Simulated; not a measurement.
```yaml
crystal:
  periodic: [false, false, false]
  atoms:
    - {symbol: O, position_ang: [-1.443215, -0.105619, -0.275034]}
    - {symbol: Si, position_ang: [-0.212035, -0.791307, 0.567690]}
    - {symbol: O, position_ang: [0.941470, 0.390066, 0.371487]}
    - {symbol: H, position_ang: [-1.231874, 0.648926, -0.836057]}
    - {symbol: H, position_ang: [1.790744, 0.223503, 0.787214]}
basis:
  gaussian: {orbitals: def2-TZVPP}
hamiltonian: {xc: r2scan, dispersion: d4}
```

Geometry: moved along internal coordinates away from the minimum.

Work out the structure from the coordinates.

The molecule is H2O2Si. SMILES: `O[Si]O`. Among its groups: Si–O bond. Coordination: 2 O bent; 1 Si bent.

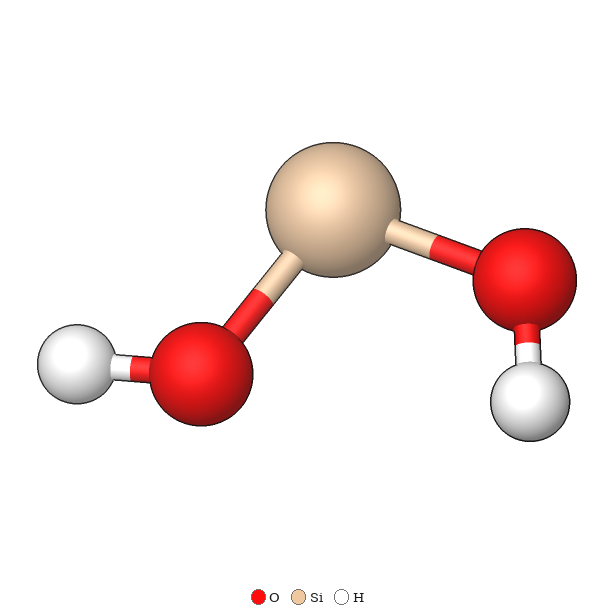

The picture comes from a calculation with the program.

Time and hardware: the run behind this (5 atoms in its input) took 2.1 s (wall time) on 2 threads (processor not recorded). The program was a development build.
